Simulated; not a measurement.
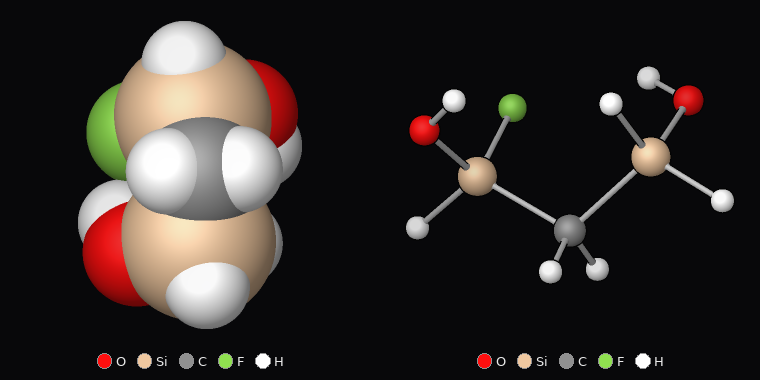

The same structure drawn twice, from different directions.

The geometry was computed by an optimisation with PBE0-D4/def2-TZVP. No frequency run is at hand to confirm it as a minimum.

Count the atoms of each element.

CH₇FO₂Si₂, 13 atoms: 1 carbon, 7 hydrogen, 1 fluorine, 2 oxygen and 2 silicon.

Which point group does it belong to?

C1.

Does it have rings?

It has no ring.

Count the bonded pairs by element.

3 Si–H, 2 O–Si, 2 C–Si, 2 O–H, 2 C–H, 1 F–Si.

What is its SMILES?

O[SiH2]C[Si@@H](O)F

Cost: the PBE0-D4/def2-TZVP relaxation behind this needed 15 s of wall time on one NVIDIA H100 GPU, with 2 threads of AMD EPYC 7R13. Shared host and GPU; development build.
